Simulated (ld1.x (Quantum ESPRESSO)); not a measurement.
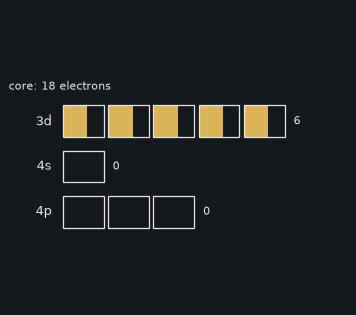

The valence shells of the reference configuration: a box for each of the 2l + 1 orbitals, shaded by the share of the shell that is filled, with the electron count at the right. The shells are those of the unaltered input.

Fe: pseudopotential generation

- system: iron (Fe, Z = 26), core [Ar], reference valence 3d6 4s0 4p0 (an ion of charge +2), valence charge 8. (This line and the method describe the unaltered input from which the odd one was made.)
- method: PAW potential, PBE, scalar-relativistic, made with ld1.x (Quantum ESPRESSO) 7.5

**Input**
```
 &input
   title='Fe', zed=26., rel=1, dft='PBE', iswitch=3,
   config='[Ar] 3d6 4s0 4p0',
   nld=3, rlderiv=2.50, eminld=-4.0, emaxld=5.0, deld=0.02
 /
 &inputp
   pseudotype=3, zval=1.0, lpaw=.true., tm=.true., lloc=-1, rcloc=2.05,
   nlcc=.false.,
   which_augfun='PSQ', rmatch_augfun_nc=.true.,
   file_pseudopw='Fe.UPF', file_wfcaegen='ae.wfc', file_wfcncgen='nc.wfc', file_beta='beta', file_chi='chi', file_wfcusgen='us.wfc'
 /
6
4S  1  0   0.00   0.00  1.80  2.30  0.0
4S  1  0   0.00   2.30  1.80  2.30  0.0
4P  2  1   0.00   0.00  1.80  2.00  0.0
4P  2  1   0.00  -0.60  1.80  2.00  0.0
3D  3  2   6.00   0.00  1.20  1.35  0.0
3D  3  2   0.00  -0.85  1.20  1.35  0.0
 &test
   configts(1)='3d6 4s0 4p0'
 /
```

Hardware: 1 CPU thread, shared host.

Run as:
```bash
ld1.x < Fe.in > Fe.out
```

**Output**
```
     Program LD1 v.7.5

 %%%%%%%%%%%%%%%%%%%%%%%%%%%%%%%%%%%%%%%%%%%%%%%%%%%%%%%%%%%%%%%%%%%%%%%%%%%%%%
     Error in routine ld1_readin (1):
     supplied (  1.00) and calculated (  8.00) valence charge do not match
 %%%%%%%%%%%%%%%%%%%%%%%%%%%%%%%%%%%%%%%%%%%%%%%%%%%%%%%%%%%%%%%%%%%%%%%%%%%%%%

     stopping ...
```

**What the run reported**

```tsv
quantity	value
outcome	refused by the program
```

**What went wrong**

This input holds a deliberate fault: valence charge typed as zval=1.0. The generator stopped with the message “ld1_readin: supplied (  1.00) and calculated (  8.00) valence charge do not match”.

The run behind this lasted 0.54 s of wall time on one thread (processor not recorded).
